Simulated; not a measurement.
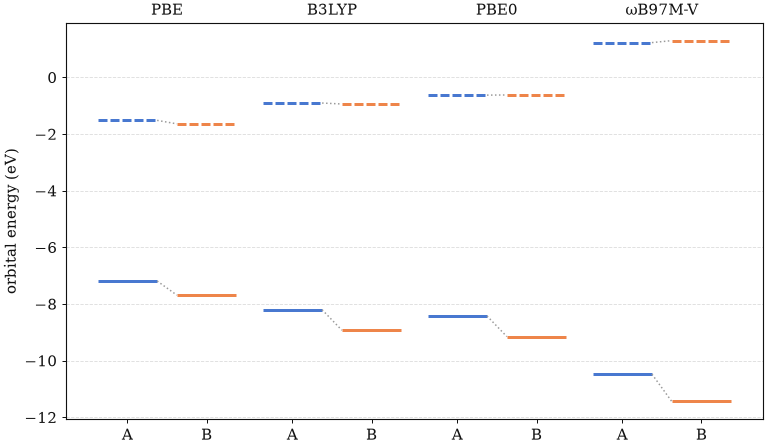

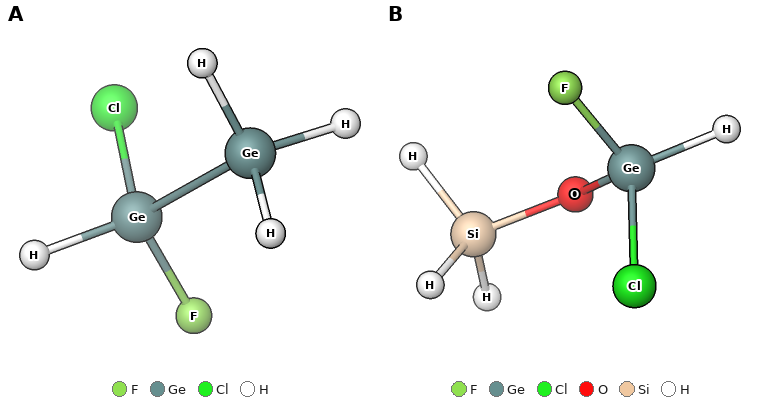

One change: A, Ge₂H₄ClF (SMILES [F][Ge@H]([Cl])[GeH3]), becomes B, GeSiH₄OClF (SMILES [F][Ge@@H]([Cl])[O][SiH3]). GeH₃ on Ge is replaced by SiH₃O (bound through O). HOMO (solid) and LUMO (dashed) computed in def2-TZVPP at PBE0-D4/def2-TZVP geometries, both minima by their frequencies, gas phase. Empty levels above zero depend strongly on the basis.

What does the change do to HOMO and LUMO?

Answer. PBE: the HOMO falls by 0.50 eV, the LUMO falls by 0.12 eV, and the separation goes from 5.67 to 6.05 eV. B3LYP: the HOMO falls by 0.73 eV, the LUMO falls by 0.03 eV, and the separation goes from 7.30 to 7.99 eV. PBE0: the HOMO falls by 0.73 eV, the LUMO hardly moves, and the separation goes from 7.80 to 8.53 eV. ωB97M-V: the HOMO falls by 0.96 eV, the LUMO rises by 0.07 eV, and the separation goes from 11.71 to 12.74 eV.

Do the functionals agree on the effect?

Answer. Not on every direction; the HOMO shift lies between −0.96 and −0.50 eV and the LUMO shift between −0.12 and 0.07 eV, while the separations themselves differ by up to 6.7 eV between functionals.

Known limits of this run: one conformer of each flexible molecule.
